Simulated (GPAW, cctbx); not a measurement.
## How far are the atoms of Cs2KCrI6 from free atoms?

Question: by how much does bonding change the X-ray structure factors of Cs2KCrI6, and what does a routine refinement make of it?

The start was made by putting kin elements into a known structure type; the compound need not exist, or be stable, in this form. All numbers below are calculated.

**1. Find the equilibrium geometry**

The density hangs on the geometry, so cell and atoms are relaxed first, with the symmetry held. The cutoff is set higher than for the density because stress converges slowly with plane waves.

Settings: GPAW 26.7.0, PBE, 570 eV, 2×2×2 k-points, Fermi–Dirac width 0.05 eV, spin-polarised, BFGS to 0.03 eV/Å.

```text
cell
1.0
     0.000000000    6.126500000    6.126500000
     6.126500000    0.000000000    6.126500000
     6.126500000    6.126500000    0.000000000
Cs I Cr K
2 6 1 1
Direct
0.250000000 0.250000000 0.250000000
0.750000000 0.750000000 0.750000000
0.773800000 0.773800000 0.226200000
0.773800000 0.226200000 0.773800000
0.226200000 0.773800000 0.226200000
0.226200000 0.773800000 0.773800000
0.226200000 0.226200000 0.773800000
0.773800000 0.226200000 0.226200000
0.000000000 0.000000000 0.000000000
0.500000000 0.500000000 0.500000000
```

```console
$ OMP_NUM_THREADS=1 mpirun -n 4 gpaw python run.py > gpaw.log
```

```text
BFGS:    0      -31.977847        0.132687
BFGS:    1      -31.979293        0.118396
BFGS:    2      -31.985665        0.051432
BFGS:    3      -31.985804        0.051890
BFGS:    4      -31.986702        0.053778
BFGS:    5      -31.987638        0.046493
BFGS:    6      -31.990423        0.003452
cell  8.7114 8.7114 8.7114  60.00 60.00 60.00
volume 467.465 A^3, largest force 0.003 eV/A, largest stress 0.01 GPa
```

After 6 steps the volume has changed by +1.6 % and the energy by -0.013 eV; the largest stress left is 0.01 GPa. It took 3.9 min on 4 cores of Arm Neoverse V1 (shared host), peak memory 1.8 GiB.

Relaxed structure: Fm-3m (no. 225), a = 12.3198 Å, b = 12.3198 Å, c = 12.3198 Å, α = 90.00°, β = 90.00°, γ = 90.00°.

```
atom  mult.    x    y       z
 Cs1      8  1/4  3/4     3/4
  I1     24    0    0  0.7760
 Cr1      4    0    0       0
  K1      4  1/2    0       0
```

**2. Density and charge transfer**

X-rays see the whole electron density, so the PAW density is rebuilt with its core regions. Subtracting spherical free atoms from the same code cancels the cores and leaves the deformation density Δρ, the part due to bonding.

Settings: PBE, 450 eV, 3×3×3 k-points, Fermi–Dirac width 0.05 eV, spin-polarised; primitive cell of 10 atoms.

```console
$ OMP_NUM_THREADS=1 mpirun -n 4 gpaw python run.py > gpaw.log
```

```text
|iter:   1|       0s |  -32.350829 | -0.47 |       |  +2.9948|
|iter:   2|       3s |  -31.972770 | -1.92 | -1.13 |  +2.9952|
|iter:   3|       6s |  -31.834718 | -2.35 | -1.18 |  +2.9961|
...
|iter:  10|      29s |  -32.000963c| -6.43 | -4.10c|  +3.0000|
|iter:  11|      32s |  -32.000964c| -7.06 | -4.47c|  +3.0000|
|iter:  12|      35s |  -32.000964c| -7.41c| -4.75c|  +3.0000|
```

```text
grid (90, 90, 90)  electrons 471.000  moved by bonding 1.669 e
deformation density beyond 0.5 A of the nuclei: max 0.176, min -0.567 e/A^3
atom        x       y       z   Voronoi charge  moment
Cs1    0.2500  0.2500  0.2500      0.256       0.00
Cs2    0.7500  0.7500  0.7500      0.256       0.00
I 3    0.7760  0.7760  0.2240     -0.152      -0.03
I 4    0.7760  0.2240  0.7760     -0.152      -0.03
I 5    0.2240  0.7760  0.2240     -0.152      -0.03
I 6    0.2240  0.7760  0.7760     -0.152      -0.03
I 7    0.2240  0.2240  0.7760     -0.152      -0.03
I 8    0.7760  0.2240  0.2240     -0.152      -0.03
Cr9    0.0000  0.0000  0.0000      0.193       2.87
K 10   0.5000  0.5000  0.5000      0.205      -0.00
mean inner potential of superposed free atoms 11.480 V
total magnetic moment 3.000 muB
```

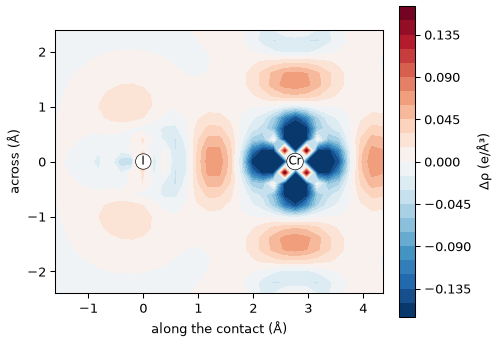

Deformation density in a plane through the shortest contact of the I atom at the origin; red gains electrons, blue loses them.

I gains most (-0.15 e) and Cs loses most (+0.26 e), as electronegativity suggests. Such charges fall far short of formal ones, since overlapping free atoms already put density on their neighbours. Along the shortest contact from the I atom at the map's origin, I–Cr at 2.76 Å, Δρ is +0.07 e/Å³ at the midpoint: a modest build-up. Point values carry grid noise of about 0.01 e/Å³. The cell's moment is 3.00 μB; the largest inside an atomic sphere is 2.87 μB. The run needed 12 iterations, 50 s.

**3. Structure factors**

The Fourier components of Δρ, added to those of the free atoms, give the static X-ray structure factors; the Mott–Bethe relation turns them into the Fourier components V of the potential that fast electrons feel.

```text
static structure factors of the conventional cell: F in electrons, V (Mott-Bethe) in volts
   h  k  l      d  |F| table  |F| free   |F| DFT   change   |V| free  |V| DFT  change %
   1  1  1  7.1128   219.613   219.414   219.685    0.271     0.955    0.921     -3.5
   0  2  0  6.1599   168.639   168.259   168.896    0.638     0.951    0.892     -6.2
   0  2  2  4.3557   203.063   203.027   201.134   -1.893     1.392    1.480      6.3
   1  3  1  3.7146    35.031    35.426    36.146    0.720     0.213    0.188    -11.4
   2  2  2  3.5564  1293.636  1294.630  1297.330    2.700     5.516    5.433     -1.5
   0  4  0  3.0800  1511.759  1512.022  1512.548    0.526     6.614    6.602     -0.2
   1  3  3  2.8264   254.954   255.596   256.487    0.891     1.076    1.058     -1.6
   0  4  2  2.7548    66.598    66.223    65.766   -0.456     0.460    0.468      1.8
   2  4  2  2.5148   106.629   106.099   106.296    0.196     0.610    0.607     -0.5
   3  3  3  2.3709   453.059   453.864   454.742    0.878     1.729    1.717     -0.7
   1  5  1  2.3709   369.570   369.354   368.299   -1.055     1.351    1.366      1.1
   0  4  4  2.1779  1294.497  1294.983  1293.295   -1.688     4.813    4.832      0.4
   1  5  3  2.0824   151.817   151.507   150.558   -0.949     0.501    0.511      2.0
   2  4  4  2.0533     8.590     9.057    10.000    0.943     0.129    0.138      7.6
```

The largest X-ray change is +2.70 e on 222, 0.2 % of |F|. For electrons V goes as (Z − F)/g², so a change of F counts against Z − F, which is small at low angle and wherever the atoms' terms cancel: |V| of 131 moves by -11.4 % (0.21 to 0.19 V) against +2.0 % in |F|. The last three rows still change by up to 1.69 e; the table stops while the angles are still low. The tabulated Hartree–Fock atoms differ from the free DFT atoms by up to 0.99 e, so the choice of reference atom matters too.

**4. Refining ordinary atoms against data with bonding**

Routine crystallography fits spherical atoms. To see the bias, intensities are simulated from tabulated atoms plus the DFT change ΔF, so that bonding alone can misfit (21594 reflections of the full sphere, merged to the counts below, to 0.45 Å, 1.5 % proportional noise plus counting noise, assumed isotropic U as listed, Δρ smeared by the mean U) and refined with cctbx over different ranges.

```
                    range  data      R1  GooF  U Cs1 (true 0.004)  U I1 (true 0.0041)  U Cr1 (true 0.0054)  U K1 (true 0.0058)  largest shift (Å)  Δρ max, min (e/Å³)
                 all data   604  0.0030  1.02              0.0040              0.0041               0.0054              0.0058             0.0000         0.36, -0.42
 low resolution, d > 0.84   115  0.0026  1.16              0.0039              0.0040               0.0054              0.0059             0.0000         0.15, -0.13
     high order, d < 0.75   449  0.0032  0.98              0.0040              0.0041               0.0054              0.0058             0.0000         0.27, -0.24
occupancies free, d > 0.7   186  0.0025  1.07              0.0040              0.0041               0.0053              0.0060             0.0000         0.18, -0.17
```

With all data GooF is 1.02, so at this noise the bonding hardly shows; the top residual peak lies 0.66 Å from I and 2.74 Å from K. No U is off by more than 3 s.u. at low resolution. With Cs1 held at 1 and the scale free, the other occupancies refine to I1 1.000(0.001), Cr1 0.994(0.003) and K1 1.004(0.003), within three s.u. of full.

**5. Answer**

Bonding moves 1.67 e in the primitive cell of Cs2KCrI6 and changes the structure factors of the conventional cell in the table above by at most 2.70 e (222, 0.2 %), and among reflections above 2 % of the strongest by up to 2.0 % (131). The shortest bond, I–Cr, has Δρ = +0.07 e/Å³ at its midpoint. With all data GooF is 1.02, so at this noise the bonding hardly shows. Limits: static density, frozen cores, no spin–orbit coupling; a ferromagnetic start is the only order tried, and the real ground state may be antiferromagnetic or insulating.

[Outputs are excerpts: Python notices, other lines and further rows are left out; steps that failed or that the build refused (PBEsol, TPSS) are not shown.]

[Logs are printed without paths, hosts, clocks, repeated set-up lines and the standing remarks that a program may print on its own settings, such as how far it seeks lower states.]
